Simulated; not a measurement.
## Geometry relaxation of Si$_{3}$O (part 1 of 2)

The run: geometry relaxation of Si$_{3}$O (R-3c, 8 atoms in the cell). Method and program: DFT PBE, scalar-relativistic, plane waves, PAW, no spin polarisation.

It belongs to a series of runs on one base structure; here: relaxed at 2 GPa. Figures and captions count atoms from 1; the log counts them from 0 in places.

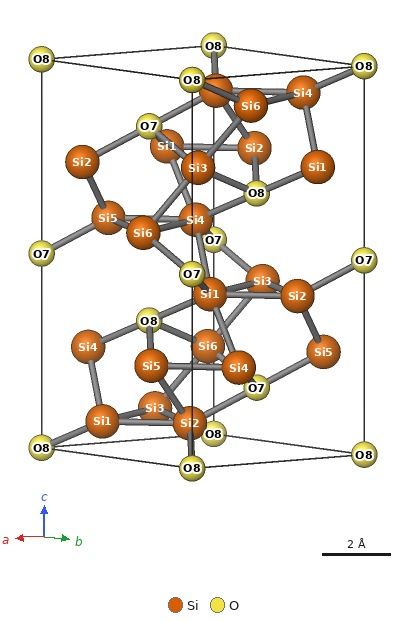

*The structure as given in the input (ball-and-stick view of the cell 3 times as large as that of the calculation, set on its symmetry axes, seen at an oblique angle; atoms are numbered from 1 in the order of the input).*

## The input
```yaml
crystal:
  lattice:
    - [2.7696539849, 1.5990604738, 3.8918967064]
    - [-2.7696539849, 1.5990604738, 3.8918967064]
    - [0.0, -3.1981209475, 3.8918967064]
  atoms:
    - { symbol: Si, position: [0.020644299, 0.479355701, 0.75] }
    - { symbol: Si, position: [0.75, 0.020644299, 0.479355701] }
    - { symbol: Si, position: [0.479355701, 0.75, 0.020644299] }
    - { symbol: Si, position: [0.979355701, 0.520644299, 0.25] }
    - { symbol: Si, position: [0.25, 0.979355701, 0.520644299] }
    - { symbol: Si, position: [0.520644299, 0.25, 0.979355701] }
    - { symbol: O, position: [0.5, 0.5, 0.5] }
    - { symbol: O, position: [0.0, 0.0, 0.0] }
basis:
  ecutwfc: 420
kpoints:
  mp_grid: { grid: [12, 12, 12] }
hamiltonian:
  xc: pbe
scf:
  occupations: { method: fermi_dirac, width: 0.15 }
output:
  forces: true
  stress: true
  eigenvalues: true
relax:
  adjacent_minimum: "off"
  f_tol: 0.001
  max_steps: 60
  cell: { stress_tol: 0.02, p_target: 2.0 }
```

Run on 2 threads of Intel Xeon @ 2.50GHz (Skylake/Cascade Lake), 32 GiB of memory available, shared host.

Launched with:
```bash
dft run input.yaml --threads 2 --pin off --max-ram 7168MiB --backend cpu --events-out ev --progress --plain --runs-dir out
```

## What the program printed
```
band count auto-derived: 27 (N_el = 36.0; filled up to band 18; 26 by the electrons, moments and atoms)
Engine: dft, x86_64-unknown-linux-gnu
Pseudopotentials: kind: paw
Pseudopotential: Si, paw, valence charge 4, recommended cutoff 420 eV (normal), Si.paw
Pseudopotential: O, paw, valence charge 6, recommended cutoff 420 eV (normal), O.paw
Functional definition: PBE
  parameter kappa = 0.804
  parameter beta = 0.06672455060314922
  exchange = pbe_x(kappa = kappa, mu = beta*pi^2/3)
  correlation = pbe_c(beta = beta)
Crystal: 8 atoms, lattice volume = 103.420 Å³
Basis set: ecut = 420 eV, 2047 PW (Γ), exchange–correlation on 72×72×72 points (8 copies of the dense FFT grid, shifted against one another)
Bands: 27, of which v1, the nominal top of the filled ones, is band 18 counted from 1 (17 counted from 0)
Symmetry: 12 space group operations
Space group: R-3c (ITA 167), of the structure as read, at distance tolerance 4.7e-5 Å
k-points: 189 of 1728
Non-local potential: Si, projectors of the file, l = 0: 2, l = 1: 2, l = 2: 2
Non-local potential: O, projectors of the file, l = 0: 2, l = 1: 2, l = 2: 1
PAW form: soft (Blöchl's): semilocal exchange-correlation on the pseudo side does not see the compensation charge
PAW one-centre angular grid: Si, 110 points (default); XC on 64 Gauss nodes
PAW one-centre angular grid: O, 110 points (default); XC on 64 Gauss nodes
Initial density: superposition of atomic densities (neutral atoms: chi_scale 0, normalization atom), corrected by the library's trained network
Initial wavefunctions: pseudopotential atomic-orbital guess
Functional: x = pbe(κ = 0.804, μ = 0.2195149727645171), c = pbe(β = 0.06672455060314922)
SCF iter   1: F=—  HF=-4943.431796 eV  |F-HF|=—  |Δ(HF+E_count)|=         —  Δρ=4.12e-3  dr2=1.39e-2  ethr=1.77e-3  ⟨swp⟩=6.2  Hψ=26729  notcnv=0
preconditioner: auto → Kerker (q_TF=auto, 2.288 Å⁻¹)  [metal: Δε(μ)=0.006 eV  Ē_g=9.897 eV  σ=0.150 eV  W_gap=0.01  n_scr=20 (ndim 8)  ℏωp=21.9 eV  f_vac=0.000  D(μ)=3.41/eV (n_scr^D=20)]
SCF iter   2: F=—  HF=-4943.432833 eV  |F-HF|=—  |Δ(HF+E_count)|=   1.04e-3  Δρ=2.31e-3  dr2=4.17e-3  ethr=3.86e-5  ⟨swp⟩=1.3  Hψ=7059  notcnv=0
SCF iter   3: F=—  HF=-4943.433220 eV  |F-HF|=—  |Δ(HF+E_count)|=   3.87e-4  Δρ=3.13e-4  dr2=9.50e-5  ethr=1.16e-5  ⟨swp⟩=1.8  Hψ=7431  notcnv=0
SCF iter   4: F=—  HF=-4943.433203 eV  |F-HF|=—  |Δ(HF+E_count)|=   1.67e-5  Δρ=7.44e-5  dr2=4.68e-6  ethr=2.64e-7  ⟨swp⟩=2.1  Hψ=7394  notcnv=0
iter 5 did not close the SCF: its close was put off for the readings that it lacked (scf_convergence_deferred on its scf_iter line)
SCF iter   5: F=-4943.433204 eV  HF=-4943.433204 eV  |F-HF|=1.54e-9  |Δ(HF+E_count)|=   1.33e-6  Δρ=8.20e-6  dr2=5.78e-8  ethr=1.30e-8  ⟨swp⟩=2.0  Hψ=8280  notcnv=0
SCF iter   6: F=-4943.433204 eV  HF=-4943.433204 eV  |F-HF|=5.73e-11  |Δ(HF+E_count)|=   8.35e-9  Δρ=2.00e-6  dr2=4.19e-9  ethr=1.61e-10  ⟨swp⟩=2.8  Hψ=19464  notcnv=0
SCF 1 converged in 6 iterations: F = -4943.433204 eV  dr2 = 4.19e-9
  greatest PAW one-centre occupation: 0.888 electrons in one spin orbital (limit 2), on the O atom at site 7 (counted from 0), in its partial waves of l = 0
relax step   1: F+E_penalty+E_count = -4943.43320430 eV  Δ(F+E_penalty+E_count) = +0.000e0 eV  max|allowed force component| = 3.613e-5 eV/Å  Δτ_max = 0.0000 Å  P = +0.000 GPa  Ω = 103.420 Å³  (6 SCF iters, dr2 threshold 1.00e-7 eV, accepted)
Crystal: 8 atoms, lattice volume = 102.097 Å³
Basis set: ecut = 420 eV, 2017 PW (Γ), exchange–correlation on 72×72×72 points (8 copies of the dense FFT grid, shifted against one another)
Initial density: handed on by an earlier stage of this run
Initial wavefunctions: those handed on with the density
iter 1 solved again at ethr=1.16e-5 eV; its pass at ethr=3.10e-3 eV (dr2=4.19e-3 eV) is discarded
SCF iter   1: F=—  HF=-4943.430681 eV  |F-HF|=—  |Δ(HF+E_count)|=         —  Δρ=1.41e-3  dr2=4.20e-3  ethr=1.16e-5  ⟨swp⟩=2.2  Hψ=25720  notcnv=0
preconditioner: auto → Kerker (q_TF=auto, 2.293 Å⁻¹)  [metal: Δε(μ)=0.005 eV  Ē_g=9.964 eV  σ=0.150 eV  W_gap=0.01  n_scr=20 (ndim 8)  ℏωp=22.0 eV  f_vac=0.000  D(μ)=3.31/eV (n_scr^D=20)]
SCF iter   2: F=—  HF=-4943.430017 eV  |F-HF|=—  |Δ(HF+E_count)|=   6.64e-4  Δρ=7.58e-4  dr2=1.36e-3  ethr=1.16e-5  ⟨swp⟩=1.0  Hψ=5103  notcnv=0
SCF iter   3: F=—  HF=-4943.429662 eV  |F-HF|=—  |Δ(HF+E_count)|=   3.55e-4  Δρ=1.24e-4  dr2=1.84e-5  ethr=3.79e-6  ⟨swp⟩=2.5  Hψ=7403  notcnv=0
SCF iter   4: F=—  HF=-4943.429639 eV  |F-HF|=—  |Δ(HF+E_count)|=   2.26e-5  Δρ=3.34e-5  dr2=9.06e-7  ethr=5.11e-8  ⟨swp⟩=2.2  Hψ=8364  notcnv=0
iter 5 did not close the SCF: its close was put off for the readings that it lacked (scf_convergence_deferred on its scf_iter line)
SCF iter   5: F=-4943.429639 eV  HF=-4943.429639 eV  |F-HF|=7.37e-11  |Δ(HF+E_count)|=   2.28e-8  Δρ=2.91e-6  dr2=7.83e-9  ethr=2.52e-9  ⟨swp⟩=2.0  Hψ=8565  notcnv=0
SCF iter   6: F=-4943.429639 eV  HF=-4943.429639 eV  |F-HF|=3.64e-11  |Δ(HF+E_count)|=  7.39e-10  Δρ=6.27e-7  dr2=4.56e-10  ethr=2.17e-11  ⟨swp⟩=1.2  Hψ=15202  notcnv=0
SCF 2 converged in 6 iterations: F = -4943.429639 eV  dr2 = 4.56e-10
relax step   2: F+E_penalty+E_count = -4943.42963893 eV  Δ(F+E_penalty+E_count) = +3.565e-3 eV  max|allowed force component| = 8.302e-3 eV/Å  Δτ_max = 0.0005 Å  P = +1.330 GPa  Ω = 102.097 Å³  energy of the carried Pulay correction = +2.003e-3 eV  (6 SCF iters, dr2 threshold 8.00e-7 eV, accepted)
Crystal: 8 atoms, lattice volume = 101.455 Å³
Basis set: ecut = 420 eV, 2005 PW (Γ), exchange–correlation on 72×72×72 points (8 copies of the dense FFT grid, shifted against one another)
iter 1 solved again at ethr=3.18e-6 eV; its pass at ethr=3.10e-3 eV (dr2=1.14e-3 eV) is discarded
SCF iter   1: F=—  HF=-4943.424239 eV  |F-HF|=—  |Δ(HF+E_count)|=         —  Δρ=7.01e-4  dr2=1.20e-3  ethr=3.18e-6  ⟨swp⟩=2.6  Hψ=25498  notcnv=0
preconditioner: auto → Kerker (q_TF=auto, 2.296 Å⁻¹)  [metal: Δε(μ)=0.030 eV  Ē_g=10.013 eV  σ=0.150 eV  W_gap=0.05  n_scr=20 (ndim 8)  ℏωp=22.1 eV  f_vac=0.000  D(μ)=3.29/eV (n_scr^D=20)]
SCF iter   2: F=—  HF=-4943.424046 eV  |F-HF|=—  |Δ(HF+E_count)|=   1.92e-4  Δρ=3.96e-4  dr2=4.08e-4  ethr=3.18e-6  ⟨swp⟩=1.0  Hψ=5103  notcnv=0
SCF iter   3: F=—  HF=-4943.423910 eV  |F-HF|=—  |Δ(HF+E_count)|=   1.36e-4  Δρ=6.54e-5  dr2=4.65e-6  ethr=1.13e-6  ⟨swp⟩=2.7  Hψ=7849  notcnv=0
iter 4 did not close the SCF: its close was put off for the readings that it lacked (scf_convergence_deferred on its scf_iter line)
SCF iter   4: F=-4943.423910 eV  HF=-4943.423910 eV  |F-HF|=1.38e-8  |Δ(HF+E_count)|=   3.27e-7  Δρ=1.86e-5  dr2=2.76e-7  ethr=1.29e-8  ⟨swp⟩=2.1  Hψ=8151  notcnv=0
iter 5 did not close the SCF: its close was put off for the readings that it lacked (scf_convergence_deferred on its scf_iter line)
SCF iter   5: F=-4943.423910 eV  HF=-4943.423910 eV  |F-HF|=1.27e-10  |Δ(HF+E_count)|=   4.83e-9  Δρ=1.45e-6  dr2=1.88e-9  ethr=7.68e-10  ⟨swp⟩=2.0  Hψ=8571  notcnv=0
SCF iter   6: F=-4943.423910 eV  HF=-4943.423910 eV  |F-HF|=1.00e-11  |Δ(HF+E_count)|=  2.42e-10  Δρ=3.26e-7  dr2=1.24e-10  ethr=5.22e-12  ⟨swp⟩=1.1  Hψ=14790  notcnv=0
SCF 3 converged in 6 iterations: F = -4943.423910 eV  dr2 = 1.24e-10
relax step   3: F+E_penalty+E_count = -4943.42391013 eV  Δ(F+E_penalty+E_count) = +5.729e-3 eV  max|allowed force component| = 1.912e-3 eV/Å  Δτ_max = 0.0010 Å  P = +2.034 GPa  Ω = 101.455 Å³  energy of the carried Pulay correction = +2.945e-3 eV  (6 SCF iters, dr2 threshold 8.00e-7 eV, accepted)
Crystal: 8 atoms, lattice volume = 101.476 Å³
iter 1 solved again at ethr=1.75e-8 eV; its pass at ethr=3.10e-3 eV (dr2=6.30e-6 eV) is discarded
SCF iter   1: F=—  HF=-4943.424195 eV  |F-HF|=—  |Δ(HF+E_count)|=         —  Δρ=6.43e-5  dr2=7.28e-6  ethr=1.75e-8  ⟨swp⟩=2.2  Hψ=26307  notcnv=0
preconditioner: auto → Kerker (q_TF=auto, 2.296 Å⁻¹)  [metal: Δε(μ)=0.025 eV  Ē_g=10.014 eV  σ=0.150 eV  W_gap=0.04  n_scr=20 (ndim 8)  ℏωp=22.1 eV  f_vac=0.000  D(μ)=3.30/eV (n_scr^D=20)]
SCF iter   2: F=—  HF=-4943.424169 eV  |F-HF|=—  |Δ(HF+E_count)|=   2.55e-5  Δρ=3.78e-5  dr2=2.67e-6  ethr=1.75e-8  ⟨swp⟩=1.0  Hψ=5103  notcnv=0
SCF iter   3: F=—  HF=-4943.424168 eV  |F-HF|=—  |Δ(HF+E_count)|=   7.88e-7  Δρ=5.17e-6  dr2=2.34e-8  ethr=7.41e-9  ⟨swp⟩=2.7  Hψ=8035  notcnv=0
iter 4 did not close the SCF: its close was put off for the readings that it lacked (scf_convergence_deferred on its scf_iter line)
SCF iter   4: F=-4943.424168 eV  HF=-4943.424168 eV  |F-HF|=1.66e-10  |Δ(HF+E_count)|=  5.53e-10  Δρ=1.16e-6  dr2=9.48e-10  ethr=6.49e-11  ⟨swp⟩=2.1  Hψ=8485  notcnv=0
iter 5 did not close the SCF: its close was put off for the readings that it lacked (scf_convergence_deferred on its scf_iter line)
SCF iter   5: F=-4943.424168 eV  HF=-4943.424168 eV  |F-HF|=1.09e-11  |Δ(HF+E_count)|=  6.73e-11  Δρ=1.48e-7  dr2=8.44e-12  ethr=2.63e-12  ⟨swp⟩=2.6  Hψ=8594  notcnv=0
SCF iter   6: F=-4943.424168 eV  HF=-4943.424168 eV  |F-HF|=2.73e-12  |Δ(HF+E_count)|=  1.27e-11  Δρ=3.00e-8  dr2=7.37e-13  ethr=1.00e-12  ⟨swp⟩=1.0  Hψ=10992  notcnv=0
SCF 4 converged in 6 iterations: F = -4943.424168 eV  dr2 = 7.37e-13
relax step   4: F+E_penalty+E_count = -4943.42416839 eV  Δ(F+E_penalty+E_count) = -2.583e-4 eV  max|allowed force component| = 1.222e-3 eV/Å  Δτ_max = 0.0002 Å  P = +2.004 GPa  Ω = 101.476 Å³  energy of the carried Pulay correction = +2.924e-3 eV  (6 SCF iters, dr2 threshold 1.19e-8 eV, accepted)
Crystal: 8 atoms, lattice volume = 101.481 Å³
iter 1 solved again at ethr=9.04e-10 eV; its pass at ethr=3.10e-3 eV (dr2=3.25e-7 eV) is discarded
SCF iter   1: F=—  HF=-4943.424239 eV  |F-HF|=—  |Δ(HF+E_count)|=         —  Δρ=1.79e-5  dr2=3.16e-7  ethr=9.04e-10  ⟨swp⟩=2.4  Hψ=25882  notcnv=0
SCF iter   2: F=—  HF=-4943.424215 eV  |F-HF|=—  |Δ(HF+E_count)|=   2.44e-5  Δρ=8.80e-6  dr2=8.63e-8  ethr=8.77e-10  ⟨swp⟩=1.0  Hψ=5174  notcnv=0
SCF iter   3: F=—  HF=-4943.424215 eV  |F-HF|=—  |Δ(HF+E_count)|=   2.00e-8  Δρ=1.53e-6  dr2=2.27e-9  ethr=2.40e-10  ⟨swp⟩=2.4  Hψ=7540  notcnv=0
SCF iter   4: F=—  HF=-4943.424215 eV  |F-HF|=—  |Δ(HF+E_count)|=  2.95e-10  Δρ=3.90e-7  dr2=9.51e-11  ethr=6.31e-12  ⟨swp⟩=2.4  Hψ=8256  notcnv=0
iter 5 did not close the SCF: its close was put off for the readings that it lacked (scf_convergence_deferred on its scf_iter line)
SCF iter   5: F=-4943.424215 eV  HF=-4943.424215 eV  |F-HF|=3.64e-12  |Δ(HF+E_count)|=  3.64e-12  Δρ=3.68e-8  dr2=1.15e-12  ethr=1.00e-12  ⟨swp⟩=1.0  Hψ=5103  notcnv=0
SCF iter   6: F=-4943.424215 eV  HF=-4943.424215 eV  |F-HF|=0.00e0  |Δ(HF+E_count)|=  9.09e-13  Δρ=9.15e-9  dr2=8.30e-14  ethr=1.00e-12  ⟨swp⟩=2.0  Hψ=13358  notcnv=0
SCF 5 converged in 6 iterations: F = -4943.424215 eV  dr2 = 8.30e-14
relax step   5: F+E_penalty+E_count = -4943.42421480 eV  Δ(F+E_penalty+E_count) = -4.641e-5 eV  max|allowed force component| = 7.033e-6 eV/Å  Δτ_max = 0.0002 Å  P = +2.000 GPa  Ω = 101.481 Å³  energy of the carried Pulay correction = +2.917e-3 eV  (6 SCF iters, dr2 threshold 9.33e-11 eV, accepted)
Initial wavefunctions: pseudopotential atomic-orbital guess (no wavefunctions were taken with the density)
iter 1 solved again at ethr=1.93e-7 eV; its pass at ethr=3.10e-3 eV (dr2=6.95e-5 eV) is discarded
SCF iter   1: F=—  HF=-4943.421660 eV  |F-HF|=—  |Δ(HF+E_count)|=         —  Δρ=9.04e-5  dr2=1.37e-6  ethr=1.93e-7  ⟨swp⟩=3.0  Hψ=39613  notcnv=0
SCF iter   2: F=—  HF=-4943.421637 eV  |F-HF|=—  |Δ(HF+E_count)|=   2.24e-5  Δρ=4.31e-5  dr2=2.26e-7  ethr=3.79e-9  ⟨swp⟩=2.3  Hψ=8042  notcnv=0
SCF iter   3: F=—  HF=-4943.421638 eV  |F-HF|=—  |Δ(HF+E_count)|=   5.21e-7  Δρ=6.77e-6  dr2=1.26e-8  ethr=6.27e-10  ⟨swp⟩=2.0  Hψ=8327  notcnv=0
SCF iter   4: F=—  HF=-4943.421638 eV  |F-HF|=—  |Δ(HF+E_count)|=   1.42e-8  Δρ=2.75e-7  dr2=3.90e-11  ethr=3.50e-11  ⟨swp⟩=3.0  Hψ=9156  notcnv=0
iter 5 did not close the SCF: its close was put off for the readings that it lacked (scf_convergence_deferred on its scf_iter line)
SCF iter   5: F=-4943.421638 eV  HF=-4943.421638 eV  |F-HF|=0.00e0  |Δ(HF+E_count)|=  9.09e-13  Δρ=5.66e-8  dr2=2.65e-12  ethr=1.00e-12  ⟨swp⟩=1.0  Hψ=5104  notcnv=0
iter 6 did not close the SCF: its close was put off for the readings that it lacked (scf_convergence_deferred on its scf_iter line)
SCF iter   6: F=-4943.421638 eV  HF=-4943.421638 eV  |F-HF|=0.00e0  |Δ(HF+E_count)|=  1.82e-12  Δρ=6.55e-9  dr2=3.43e-14  ethr=1.00e-12  ⟨swp⟩=1.0  Hψ=5103  notcnv=0
iter 7 did not close the SCF: its close was put off for the readings that it lacked (scf_convergence_deferred on its scf_iter line)
SCF iter   7: F=-4943.421638 eV  HF=-4943.421638 eV  |F-HF|=9.09e-13  |Δ(HF+E_count)|=  2.73e-12  Δρ=1.16e-9  dr2=1.60e-15  ethr=1.00e-12  ⟨swp⟩=1.0  Hψ=5103  notcnv=0
iter 8 did not close the SCF: its close was put off for the readings that it lacked (scf_convergence_deferred on its scf_iter line)
SCF iter   8: F=-4943.421638 eV  HF=-4943.421638 eV  |F-HF|=9.09e-13  |Δ(HF+E_count)|=  9.09e-13  Δρ=1.53e-10  dr2=1.50e-17  ethr=1.00e-12  ⟨swp⟩=1.0  Hψ=5103  notcnv=0
SCF iter   9: F=-4943.421638 eV  HF=-4943.421638 eV  |F-HF|=1.82e-12  |Δ(HF+E_count)|=    0.00e0  Δρ=3.87e-11  dr2=1.51e-18  ethr=1.00e-12  ⟨swp⟩=2.0  Hψ=11821  notcnv=0
SCF 6 converged in 9 iterations: F = -4943.421638 eV  dr2 = 1.51e-18
relax step   6: F+E_penalty+E_count = -4943.42163794 eV  Δ(F+E_penalty+E_count) = +2.577e-3 eV  max|allowed force component| = 1.717e-4 eV/Å  Δτ_max = 0.0000 Å  P = +1.951 GPa  Ω = 101.481 Å³  stress off target by 5.56e-2 GPa  SCF on the basis re-selected at this cell (its energy is not comparable with the rows above)  (9 SCF iters)
basis re-selected at this cell: Δ(F+E_penalty+E_count) = +2.577e-3 eV, ΔP = -0.049 GPa vs the last step (what re-selecting the basis moved, of the pressure what is left beyond the Pulay correction that the steps carried, after the strain that the cell walked since its last selection, with what the two solves' SCF thresholds leave and, on support functions, any second-order correction that the steps lacked; it is no measure of the basis error at this ecutwfc). This SCF's stress stands 5.56e-2 GPa from its target on what of the cell is left free (relax.cell.stress_tol is 2.00e-2 GPa) and its largest allowed force component is 1.72e-4 eV/Å (relax.f_tol is 1.00e-3 eV/Å): not within both, so this SCF does not close the relaxation
Crystal: 8 atoms, lattice volume = 101.435 Å³
iter 1 solved again at ethr=1.15e-8 eV; its pass at ethr=3.10e-3 eV (dr2=4.13e-6 eV) is discarded
```

Time and hardware: the PBE cell relaxation behind this (8 atoms in its input) took 2 min of wall time on 2 threads of Intel Xeon Platinum 8259CL (Skylake/Cascade Lake). The machine was shared, so the time is rough. The program was a development build.
